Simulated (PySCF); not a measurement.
**Geometry relaxation of CH$_{9}$NSi$_{2}$**

CH$_{9}$NSi$_{2}$, SMILES N[SiH2]C[SiH3], computed with PBE0-D3(BJ)/def2-SVP geometry optimisation, gas phase (PySCF 2.14.0).

It belongs to a series of runs on one base structure; here: constitutional isomer.

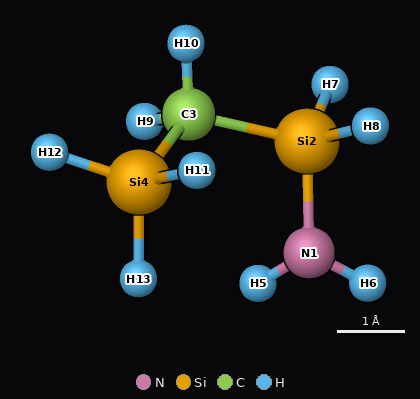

**Figure 1.** The input geometry (ball-and-stick view, seen at a tilt; atoms are numbered from 1 in the order of the input). Bond lengths as drawn: C–H 1.07 to 1.10 Å, C–Si 1.88 to 1.93 Å, H–N 1.02 to 1.03 Å, H–Si 1.44 to 1.50 Å and N–Si 1.69 Å.

Input file:
```
{"job": {"xc": "PBE0", "basis": "def2-SVP", "d3": "d3bj", "grid": 1, "shake": 0.01, "kind": "geom"}, "charge": 0, "multiplicity": 1}
N     -1.762980     0.730300    -0.511550
Si    -1.140480    -0.804350    -0.160970
C      0.696690    -0.722390    -0.572270
Si     1.718480     0.690350     0.252900
H     -1.477370     1.228940    -1.355930
H     -2.770360     0.923210    -0.376280
H     -1.725210    -1.914440    -0.922080
H     -1.375430    -1.006780     1.261760
H      0.840780    -0.646730    -1.625580
H      1.162520    -1.672430    -0.262660
H      1.589190     0.579120     1.723080
H      3.103220     0.598070    -0.134150
H      1.146750     2.000230    -0.187840
```

The first line tells a small driver script what to run in PySCF; the rest is the geometry in Å.

Run on 1 CPU thread, shared host.

Launched with:
```bash
OMP_NUM_THREADS=1 python <driver script> task.json out
```

Log:
```
step   0  E = -676.66738096  max force = 0.035263
step   1  E = -676.67384802  max force = 0.005076
step   2  E = -676.67413919  max force = 0.001665
step   3  E = -676.67423128  max force = 0.000999
step   4  E = -676.67431711  max force = 0.001417
step   5  E = -676.67445297  max force = 0.002238
step   6  E = -676.67457902  max force = 0.002405
step   7  E = -676.67466177  max force = 0.001397
step   8  E = -676.67470742  max force = 0.000834
step   9  E = -676.67471407  max force = 0.000480
step  10  E = -676.67471756  max force = 0.000152
optimisation converged
```

Trajectory as extended XYZ (Å, eV, eV/Å), 11 frames, from step=0 to step=10:
```
13
Properties=species:S:1:pos:R:3:forces:R:3 step=0 energy=-18413.05731
N    -1.7630    0.7303   -0.5115   -1.5285   1.6655  -0.6013
Si   -1.1405   -0.8044   -0.1610    1.1280  -0.0786  -0.2651
C     0.6967   -0.7224   -0.5723    0.3167   0.2335   1.7869
Si    1.7185    0.6904    0.2529   -1.8133  -0.4636  -0.3009
H    -1.4774    1.2289   -1.3559    0.0811  -0.2374   0.2220
H    -2.7704    0.9232   -0.3763    0.8052  -0.1853   0.0625
H    -1.7252   -1.9144   -0.9221   -0.2811  -0.5950  -0.2607
H    -1.3754   -1.0068    1.2618   -0.0960  -0.3476   0.7386
H     0.8408   -0.6467   -1.6256    0.0876   0.0594  -1.4162
H     1.1625   -1.6724   -0.2627    0.0331  -0.1013  -0.0200
H     1.5892    0.5791    1.7231    0.0590   0.0303   0.2873
H     3.1032    0.5981   -0.1341    1.0580  -0.0376  -0.2641
H     1.1467    2.0002   -0.1878    0.1502   0.0576   0.0311
13
Properties=species:S:1:pos:R:3:forces:R:3 step=1 energy=-18413.23329
N    -1.7903    0.7903   -0.5091    0.1728  -0.0465  -0.0065
Si   -1.1088   -0.7681   -0.1724   -0.0294  -0.2272   0.0285
C     0.7188   -0.7488   -0.6000    0.0590   0.2610  -0.2153
Si    1.6727    0.6640    0.2174    0.1949  -0.1278  -0.1157
H    -1.6573    1.2102   -1.4244   -0.0585  -0.0245   0.0765
H    -2.6971    1.0257   -0.1263   -0.0668   0.0572  -0.0124
H    -1.7607   -1.9263   -0.8846    0.0321   0.0558  -0.0115
H    -1.2743   -1.0350    1.2936   -0.0458   0.0745  -0.0469
H     0.8576   -0.6808   -1.7008   -0.0634   0.0065   0.2304
H     1.1691   -1.7084   -0.2968   -0.0085  -0.0304   0.0493
H     1.5542    0.5885    1.7057   -0.0287  -0.0139   0.0038
H     3.1308    0.5703   -0.1432   -0.1054  -0.0005   0.0626
H     1.1919    2.0029   -0.2282   -0.0524   0.0158  -0.0428
13
Properties=species:S:1:pos:R:3:forces:R:3 step=2 energy=-18413.24121
N    -1.7797    0.7862   -0.4955    0.0252   0.0002   0.0470
Si   -1.1078   -0.7781   -0.1731   -0.0035  -0.0856   0.0246
C     0.7202   -0.7441   -0.5982    0.0175   0.0605  -0.0339
Si    1.6751    0.6643    0.2085    0.0457   0.0012  -0.0214
H    -1.6451    1.2135   -1.4048   -0.0240   0.0117  -0.0186
H    -2.6885    1.0272   -0.1164    0.0031   0.0172  -0.0152
H    -1.7545   -1.9259   -0.9006    0.0206   0.0128  -0.0223
H    -1.2948   -1.0391    1.2884   -0.0160   0.0108  -0.0054
H     0.8559   -0.6776   -1.6931   -0.0408  -0.0129   0.0247
H     1.1693   -1.7038   -0.2894    0.0009  -0.0089   0.0067
H     1.5381    0.5974    1.6961   -0.0121   0.0080   0.0037
H     3.1313    0.5680   -0.1330   -0.0134  -0.0082   0.0242
H     1.1872    1.9963   -0.2583   -0.0032  -0.0068  -0.0141
13
Properties=species:S:1:pos:R:3:forces:R:3 step=3 energy=-18413.24372
N    -1.7747    0.7848   -0.4812   -0.0092   0.0190   0.0152
Si   -1.1081   -0.7857   -0.1744    0.0062   0.0085   0.0164
C     0.7205   -0.7424   -0.5961    0.0154  -0.0174   0.0514
Si    1.6775    0.6676    0.2024   -0.0359   0.0205   0.0080
H    -1.6405    1.2212   -1.3865   -0.0042   0.0000  -0.0181
H    -2.6840    1.0275   -0.1040    0.0067  -0.0013   0.0037
H    -1.7448   -1.9249   -0.9217    0.0032  -0.0005  -0.0186
H    -1.3102   -1.0534    1.2829   -0.0024  -0.0182   0.0032
H     0.8513   -0.6818   -1.6896   -0.0202  -0.0143  -0.0464
H     1.1674   -1.7023   -0.2827    0.0108   0.0048  -0.0124
H     1.5203    0.6209    1.6891   -0.0065   0.0126  -0.0022
H     3.1356    0.5598   -0.1168    0.0208  -0.0107   0.0060
H     1.1965    1.9931   -0.2906    0.0152  -0.0029  -0.0061
13
Properties=species:S:1:pos:R:3:forces:R:3 step=4 energy=-18413.24605
N    -1.7692    0.7852   -0.4609   -0.0279   0.0268  -0.0080
Si   -1.1078   -0.7930   -0.1776    0.0084   0.0667   0.0064
C     0.7220   -0.7432   -0.5933    0.0048  -0.0677   0.0728
Si    1.6771    0.6729    0.1947   -0.0714   0.0283   0.0197
H    -1.6375    1.2326   -1.3615    0.0096  -0.0090  -0.0131
H    -2.6782    1.0270   -0.0818    0.0136  -0.0167   0.0159
H    -1.7347   -1.9186   -0.9523   -0.0131  -0.0047  -0.0097
H    -1.3249   -1.0793    1.2736    0.0074  -0.0340   0.0050
H     0.8485   -0.6925   -1.6873   -0.0008  -0.0092  -0.0603
H     1.1672   -1.7023   -0.2737    0.0187   0.0155  -0.0189
H     1.4878    0.6611    1.6784   -0.0036   0.0125  -0.0043
H     3.1402    0.5447   -0.0886    0.0301  -0.0086  -0.0031
H     1.2160    1.9899   -0.3390    0.0241   0.0001  -0.0024
13
Properties=species:S:1:pos:R:3:forces:R:3 step=5 energy=-18413.24975
N    -1.7557    0.7878   -0.4204   -0.0313   0.0287  -0.0359
Si   -1.1060   -0.8047   -0.1862    0.0101   0.1058  -0.0037
C     0.7265   -0.7498   -0.5893   -0.0185  -0.1151   0.0515
Si    1.6700    0.6834    0.1798   -0.0843   0.0311   0.0297
H    -1.6311    1.2553   -1.3124    0.0189  -0.0167  -0.0015
H    -2.6614    1.0260   -0.0310    0.0141  -0.0269   0.0266
H    -1.7248   -1.8994   -1.0103   -0.0302  -0.0033   0.0046
H    -1.3443   -1.1346    1.2520    0.0161  -0.0420   0.0040
H     0.8503   -0.7183   -1.6847    0.0255   0.0036  -0.0439
H     1.1709   -1.7049   -0.2564    0.0264   0.0263  -0.0146
H     1.4123    0.7457    1.6518    0.0004   0.0086  -0.0052
H     3.1425    0.5179   -0.0254    0.0269  -0.0033  -0.0102
H     1.2573    1.9802   -0.4368    0.0258   0.0032  -0.0014
13
Properties=species:S:1:pos:R:3:forces:R:3 step=6 energy=-18413.25318
N    -1.7341    0.7923   -0.3731   -0.0189   0.0185  -0.0477
Si   -1.1026   -0.8163   -0.1987    0.0091   0.0911  -0.0059
C     0.7331   -0.7637   -0.5872   -0.0363  -0.1237  -0.0031
Si    1.6534    0.6950    0.1620   -0.0604   0.0265   0.0346
H    -1.6205    1.2814   -1.2553    0.0145  -0.0160   0.0080
H    -2.6319    1.0264    0.0364    0.0105  -0.0217   0.0254
H    -1.7263   -1.8695   -1.0725   -0.0346   0.0030   0.0145
H    -1.3562   -1.2007    1.2233    0.0165  -0.0319   0.0009
H     0.8618   -0.7530   -1.6834    0.0403   0.0168  -0.0078
H     1.1802   -1.7108   -0.2363    0.0251   0.0297   0.0000
H     1.3122    0.8461    1.6101    0.0055   0.0020  -0.0041
H     3.1331    0.4961    0.0558    0.0129   0.0022  -0.0129
H     1.3044    1.9611   -0.5505    0.0158   0.0033  -0.0020
13
Properties=species:S:1:pos:R:3:forces:R:3 step=7 energy=-18413.25543
N    -1.7160    0.7965   -0.3504    0.0006   0.0021  -0.0329
Si   -1.0995   -0.8210   -0.2069    0.0050   0.0302  -0.0028
C     0.7378   -0.7777   -0.5894   -0.0321  -0.0719  -0.0419
Si    1.6360    0.7003    0.1531   -0.0175   0.0139   0.0207
H    -1.6118    1.2942   -1.2288    0.0009  -0.0079   0.0101
H    -2.6046    1.0307    0.0783    0.0050  -0.0047   0.0146
H    -1.7419   -1.8489   -1.0978   -0.0192   0.0074   0.0113
H    -1.3514   -1.2352    1.2075    0.0079  -0.0085  -0.0017
H     0.8772   -0.7745   -1.6850    0.0318   0.0190   0.0199
H     1.1911   -1.7166   -0.2263    0.0128   0.0189   0.0139
H     1.2503    0.8958    1.5841    0.0058  -0.0042  -0.0008
H     3.1187    0.4938    0.0997   -0.0023   0.0035  -0.0087
H     1.3207    1.9471   -0.6074    0.0014   0.0021  -0.0017
13
Properties=species:S:1:pos:R:3:forces:R:3 step=8 energy=-18413.25667
N    -1.7062    0.7990   -0.3547    0.0144  -0.0086  -0.0010
Si   -1.0972   -0.8206   -0.2091    0.0003  -0.0291   0.0012
C     0.7396   -0.7866   -0.5944   -0.0125   0.0008  -0.0429
Si    1.6236    0.6993    0.1540    0.0140   0.0033  -0.0063
H    -1.6079    1.2924   -1.2358   -0.0102   0.0024   0.0051
H    -2.5869    1.0389    0.0865   -0.0002   0.0100   0.0025
H    -1.7616   -1.8454   -1.0875    0.0034   0.0064  -0.0005
H    -1.3356   -1.2341    1.2082   -0.0031   0.0114  -0.0021
H     0.8903   -0.7781   -1.6886    0.0102   0.0081   0.0247
H     1.1997   -1.7199   -0.2273   -0.0019   0.0016   0.0178
H     1.2386    0.8882    1.5857    0.0000  -0.0067   0.0031
H     3.1085    0.5050    0.0970   -0.0102   0.0014   0.0000
H     1.3017    1.9463   -0.6033   -0.0043  -0.0010  -0.0018
13
Properties=species:S:1:pos:R:3:forces:R:3 step=9 energy=-18413.25685
N    -1.7011    0.7990   -0.3527    0.0061  -0.0065   0.0005
Si   -1.0963   -0.8226   -0.2109   -0.0010  -0.0193   0.0030
C     0.7404   -0.7896   -0.5961   -0.0041   0.0056  -0.0247
Si    1.6189    0.7000    0.1520    0.0083   0.0026  -0.0014
H    -1.6061    1.2935   -1.2335   -0.0083   0.0030   0.0009
H    -2.5780    1.0424    0.0943    0.0016   0.0072   0.0022
H    -1.7655   -1.8443   -1.0886    0.0048   0.0043  -0.0034
H    -1.3334   -1.2351    1.2067   -0.0029   0.0065  -0.0005
H     0.8958   -0.7810   -1.6892    0.0041  -0.0008   0.0106
H     1.2020   -1.7204   -0.2245   -0.0028   0.0005   0.0115
H     1.2295    0.8891    1.5826    0.0019  -0.0034   0.0018
H     3.1040    0.5087    0.0992   -0.0043   0.0009  -0.0003
H     1.2963    1.9448   -0.6086   -0.0034  -0.0006  -0.0003
13
Properties=species:S:1:pos:R:3:forces:R:3 step=10 energy=-18413.25695
N    -1.6984    0.7982   -0.3522   -0.0028  -0.0019  -0.0027
Si   -1.0956   -0.8245   -0.2125   -0.0010   0.0029   0.0033
C     0.7411   -0.7914   -0.5975    0.0039   0.0074   0.0033
Si    1.6159    0.7008    0.1505   -0.0026  -0.0005  -0.0004
H    -1.6078    1.2937   -1.2329   -0.0036   0.0003  -0.0017
H    -2.5710    1.0456    0.1011    0.0038   0.0006   0.0041
H    -1.7666   -1.8448   -1.0899    0.0032   0.0009  -0.0048
H    -1.3325   -1.2340    1.2058   -0.0014  -0.0020   0.0001
H     0.9009   -0.7841   -1.6895   -0.0006  -0.0078  -0.0046
H     1.2032   -1.7200   -0.2208   -0.0021  -0.0004   0.0030
H     1.2264    0.8874    1.5814    0.0021  -0.0003   0.0000
H     3.1012    0.5130    0.0976    0.0023   0.0004  -0.0013
H     1.2898    1.9444   -0.6105   -0.0011   0.0003   0.0018
```

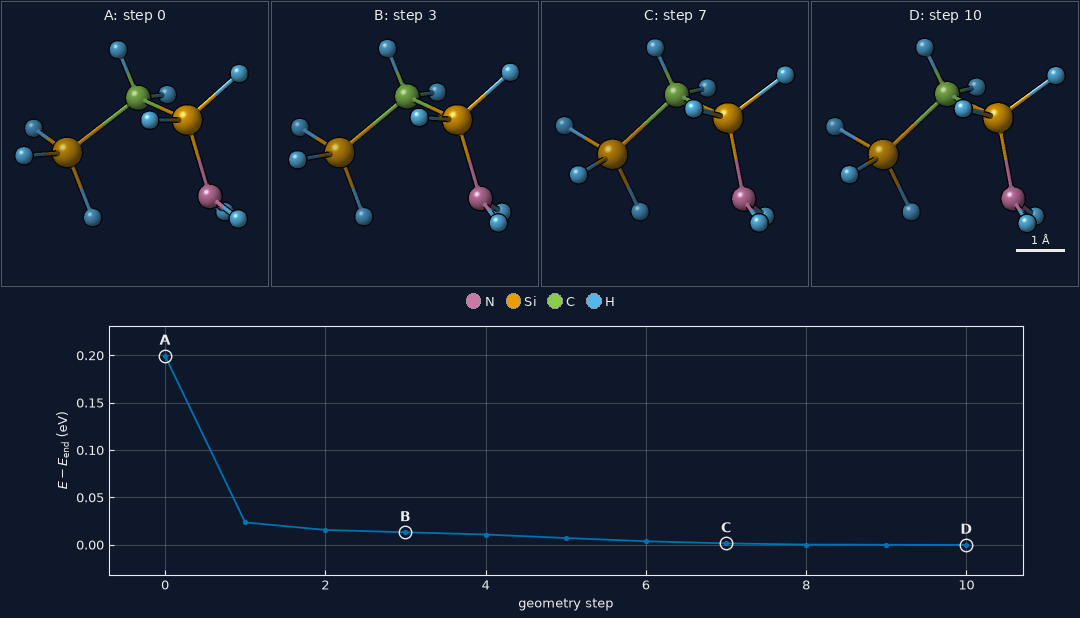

**Figure 2.** Frames of the relaxation (ball-and-stick view, seen at a tilt) above the curves, on which the letters mark them (steps are counted from 0).

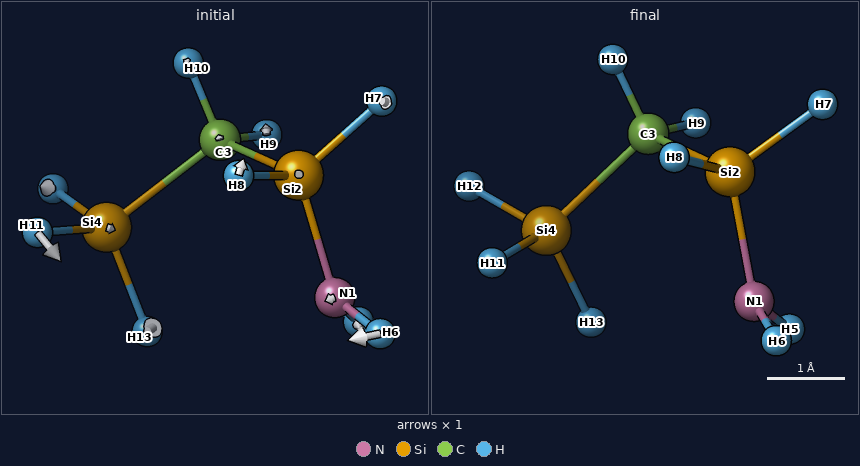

**Figure 3.** Before (left) and after (right) the relaxation, at one scale (ball-and-stick view, seen at a tilt). The white arrows give the displacements, at true length. H11 moves most after the best rigid fit: 0.52 Å. Largest moves by element: H 0.52 Å, N 0.15 Å, Si 0.14 Å, C 0.09 Å. Among the contacts that change: Si4–H12 1.441 → 1.498 Å, C3–Si4 1.929 → 1.884 Å, N1–Si2 1.693 → 1.737 Å, Si2–H8 1.456 → 1.495 Å. Among the angles that change: Si2–C3–Si4 117.1° → 112.8°, H5–N1–H6 106.8° → 110.2°, Si4–C3–H10 106.7° → 109.7°. After 10 geometry steps the energy has fallen by 0.200 eV. Largest force component: 1.8 eV/Å at the start, 0.0078 eV/Å at the end. (Atoms are counted from 1 in the order of the input.)

Results in brief:

```tsv
quantity	value
outcome	converged
total energy	−676.674718 hartree
dipole moment	1.45 D
point group	C1
wall time	64 s
peak memory	0.46 GiB
```

Hardware: one thread of Arm Neoverse N1. The machine was shared with other jobs.
